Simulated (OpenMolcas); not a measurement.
**Excited-state calculation, with input and output: NO$_{2}$ (charge −1) (part 1 of 2)**

- system: NO$_{2}$ (nitrite), charge −1, multiplicity 3, SMILES O=N[O-]
- method: CASPT2/ANO-RCC-VDZP, DKH2 (OpenMolcas 26.06)

The geometry is that of the parent species in another charge or spin state. The geometry comes from this level: PBE0-D4/def2-TZVPD.

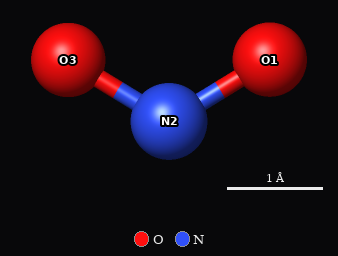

Fig. 1: The structure (ball-and-stick view, seen on its broad side; atoms are numbered from 1 in the order of the input).

### Input file
```
&GATEWAY
COORD
3
angstrom
O        0.322840       0.992650       0.287620
N        0.325750      -0.245400       0.151990
O       -0.648590      -0.747260      -0.439610
BASIS = ANO-RCC-VDZP
GROUP = NoSym
RICD
&SEWARD
&RASSCF
FILEORB = $CurrDir/step2.RasOrb
SPIN = 3
NACTEL = 18 0 0
INACTIVE = 3
RAS2 = 12
ORBLISTING = Nothing
ORBAPPEAR = Compact
&CASPT2
IMAGINARY = 0.2
&RASSI
NROFJOBIPHS = 1 all
IPHNAMES
JOBMIX
EJOB
```

Run on 1 thread of Arm Neoverse V2, 24 GiB of memory available, shared host.

Launch command:
```bash
export MOLCAS_MEM=1860
pymolcas step4.input > step4.log
```

### Log
```
--- Start Module: gateway ---

                                              &GATEWAY

                       available to each process: 1.9 GB of memory, 1 thread

++    Symmetry information:
      ---------------------

                    Character Table for C1

                             E
                    a        1  x, y, xy, Rz, z, xz, Ry, yz, Rx, I
--

++    Basis set information:
      ----------------------

      Basis set label: O.ANO-RCC...3S2P1D.

      Electronic valence basis set:
      ------------------
      Associated Effective Charge   8.000000 au
      Associated Actual Charge      8.000000 au
      Nuclear Model: Point charge

      Shell  nPrim  nBasis  Cartesian Spherical Contaminant
         s      14       3        X
         p       9       2        X
         d       4       1                 X

      Basis set label: N.ANO-RCC...3S2P1D.

      Electronic valence basis set:
      ------------------
      Associated Effective Charge   7.000000 au
      Associated Actual Charge      7.000000 au
      Nuclear Model: Point charge

      Shell  nPrim  nBasis  Cartesian Spherical Contaminant
         s      14       3        X
         p       9       2        X
         d       4       1                 X

      Basis set label: O.ANO-RCC...3S2P1D.

      Electronic valence basis set:
      ------------------
      Associated Effective Charge   8.000000 au
      Associated Actual Charge      8.000000 au
      Nuclear Model: Point charge

      Shell  nPrim  nBasis  Cartesian Spherical Contaminant
         s      14       3        X
         p       9       2        X
         d       4       1                 X
--

++    Molecular structure info:
      -------------------------

                    ************************************************
                    **** Cartesian Coordinates / bohr, angstrom ****
                    ************************************************

     Center  Label                x              y              z                     x              y              z
        1      O1               0.610079       1.875837       0.543523              0.322840       0.992650       0.287620
        2      N2               0.615578      -0.463739       0.287219              0.325750      -0.245400       0.151990
        3      O3              -1.225657      -1.412117      -0.830743             -0.648590      -0.747260      -0.439610

                    ***************************************
                    *    InterNuclear Distances / bohr    *
                    ***************************************

               1 O1            2 N2            3 O3
    1 O1       0.000000
    2 N2       2.353579        0.000000
    3 O3       4.008637        2.353595        0.000000

                    *******************************************
                    *    InterNuclear Distances / angstrom    *
                    *******************************************

               1 O1            2 N2            3 O3
    1 O1       0.000000
    2 N2       1.245460        0.000000
    3 O3       2.121279        1.245469        0.000000

                    **************************************
                    *    Valence Bond Angles / degree    *
                    **************************************
                          Atom centers                 Phi
                      1 O1       2 N2       3 O3       116.77
--

            Nuclear Potential Energy             63.55246369 au

--- Stop Module: gateway /rc=_RC_ALL_IS_WELL_ ---

--- Start Module: seward ---

                                              &SEWARD

                       available to each process: 1.9 GB of memory, 1 thread

               SEWARD will generate:
                  Multipole Moment integrals up to order  2
                  Kinetic Energy integrals
                  Nuclear Attraction integrals (point charge)
                  One-Electron Hamiltonian integrals
                  Velocity integrals
                  Relativistic Douglas-Kroll-Hess integrals:
                    - Parametrization         : EXP
                    - DKH order of Hamiltonian: 2
                    - DKH order of Properties : 0
                         - multipole moment operators
                         - electric potential operators
                         - contact operators
                  Orbital angular momentum around ( -0.0267   0.0201  -0.0124 )
                  Velocity quadrupole around ( -0.0267   0.0201  -0.0124 )
                  Atomic mean-field integrals
                  RI decomposed two-electron repulsion integrals stored Cholesky style
                   - acCD auxiliary basis
                   - CD Threshold:   1.00E-04

                   Integrals are discarded if absolute value <: 1.00E-14
                   Integral cutoff threshold is set to       <: 1.00E-16

            Nuclear Potential Energy             63.55246369 au

      Basis set specifications :
      Symmetry species         a
      Basis functions           42

--- Stop Module: seward /rc=_RC_ALL_IS_WELL_ ---

--- Start Module: rasscf ---

                                              &RASSCF

                       available to each process: 1.9 GB of memory, 1 thread

      Header of the ONEINT file:
      --------------------------

      OrdInt status: non-squared

      Cartesian coordinates in angstrom:
      -----------------------------------------------------
      No.  Label        X            Y            Z
      -----------------------------------------------------
       1   O1         0.32284000   0.99265000   0.28762000
       2   N2         0.32575000  -0.24540000   0.15199000
       3   O3        -0.64859000  -0.74726000  -0.43961000
      -----------------------------------------------------
      Nuclear repulsion energy =   63.55246369

++    Wave function specifications:
      -----------------------------

      Number of closed shell electrons           6
      Number of electrons in active shells      18
      Max number of holes in RAS1 space          0
      Max nr of electrons in RAS3 space          0
      Number of inactive orbitals                3
      Number of active orbitals                 12
      Number of secondary orbitals              27
      Spin quantum number                      1.0
      State symmetry                             1
--

++    Orbital specifications:
      -----------------------

      Symmetry species                           1
                                                 a
      Frozen orbitals                            0
      Inactive orbitals                          3
      Active orbitals                           12
      RAS1 orbitals                              0
      RAS2 orbitals                             12
      RAS3 orbitals                              0
      Secondary orbitals                        27
      Deleted orbitals                           0
      Number of basis functions                 42
--

++    CI expansion specifications:
      ----------------------------

      Number of CSFs                         23166
      Number of determinants                 32670
      Number of root(s) required                 1
      Root chosen for geometry opt.              1
      CI root used                               1

      highest root included in the CI            1
      max. size of the explicit Hamiltonian    200
--

++    Optimization specifications:
      ----------------------------

      RASSCF algorithm: LK RI/DF
      Maximum number of macro iterations       200
      Maximum number of SX iterations          100
      Threshold for RASSCF energy            1.000E-08
      Threshold for max MO rotation          1.000E-01
      Threshold for max BLB element          1.000E-04
      Level shift parameter                  5.000E-01
      Make Quasi-Newton update
--

      The MO-coefficients are taken from the file:
      step2.RasOrb
      Title: RASSCF average (pseudo-natural) orbitals

      Total molecular charge   -1.00

      ************************************************************************************************************************
      *                                            Wave function control section                                             *
      ************************************************************************************************************************

                                         RASSCF iterations: Energy and convergence statistics
                                         ----------------------------------------------------

          iter iter root      energy       change     param      element    value   shift minimum  type update hh:mm:ss
 Nr of preliminary CI iterations:   5
        1   1   13    1  -204.32049330    0.00E+00  -2.94E-02   13  27 1  3.79E-02*  0.02   0.00    SX    NO    0:00:01
        2   4   11    1  -204.32550217   -5.01E-03*  1.01E-02   13  27 1  8.87E-03*  0.02   0.00    SX    NO    0:00:00
        3   3   10    1  -204.32577538   -2.73E-04* -5.48E-03   13  27 1  2.14E-03*  0.02   0.00    SX    NO    0:00:00
        4   4    9    1  -204.32580833   -3.30E-05*  2.97E-03   10  24 1 -7.29E-04*  0.02   0.00    SX    NO    0:00:00
        5   4    8    1  -204.32581373   -5.40E-06*  2.74E-03   11  22 1 -3.59E-04*  0.02   1.36    QN   YES    0:00:00
        6   5    7    1  -204.32581513   -1.40E-06* -2.88E-04   13  27 1 -8.15E-05   0.02   1.00    QN   YES    0:00:01
        7   3    5    1  -204.32581517   -4.50E-08* -1.37E-04    3  23 1 -2.94E-05   0.02   1.50    QN   YES    0:00:00
        8   3    4    1  -204.32581518   -5.36E-09  -2.05E-04    3  23 1  8.34E-06   0.02   2.50    LS   YES    0:00:00
      Convergence after  8 iterations
        9   3    4    1  -204.32581516    1.45E-08* -2.05E-04    3  23 1  6.35E-05   0.02   2.50    LS   YES    0:00:00

      ************************************************************************************************************************
                                                      Wave function printout:
                       occupation of active orbitals, and spin coupling of open shells (u,d: Spin up or down)
      ************************************************************************************************************************

      Note: transformation to natural orbitals
      has been made, which may change the order of the CSFs.

      printout of CI-coefficients larger than  0.05 for root  1
      energy=    -204.325815
      conf/sym  111111111111     Coeff  Weight
             1  22222222uu00  -0.96622 0.93358
             6  222222uu2200   0.07912 0.00626
           192  22222u2u2200  -0.07087 0.00502
           212  22222uu22ud0   0.06115 0.00374
          2014  22222022uu02   0.05092 0.00259

      Natural orbitals and occupation numbers for root  1
      sym 1:   1.998863   1.998899   1.987061   1.982036   1.988261   1.962796   1.974609   1.980805   1.027053   1.029393
               0.037848   0.032375

      ************************************************************************************************************************
      *                                                    Final results                                                     *
      ************************************************************************************************************************

++    Final optimization conditions:
      ------------------------------

      Average CI energy                            -204.32581516
      RASSCF energy for state  1                   -204.32581516
      Super-CI energy                                -0.00000000
      RASSCF energy change                            0.00000000
      Max change in MO coefficients              -1.339E-04
      Max non-diagonal density matrix element    -2.050E-04
      Maximum BLB matrix element                  6.351E-05
      (orbital pair   3,  23 in symmetry   1)
      Norm of electronic gradient            1.595E-04
--

      Final state energy(ies):
      ------------------------

::    RASSCF root number  1 Total energy:   -204.32581516
      Von Neumann Entropy (Root   1) =  1.28237

      Mulliken population analysis for root number:  1
      -----------------------------------------------

++    Molecular charges:
      ------------------

      Mulliken charges per centre
      ---------------------------

                O1      N2      O3
      Total    8.5923  6.8154  8.5923

      N-E     -0.5923  0.1846 -0.5923

      Total electronic charge=   24.000000

      Total            charge=   -1.000000
--
```

The OpenMolcas run behind this (3 atoms in its input) took 29 s of wall time on one thread of Arm Neoverse V2. The machine was shared with other jobs.
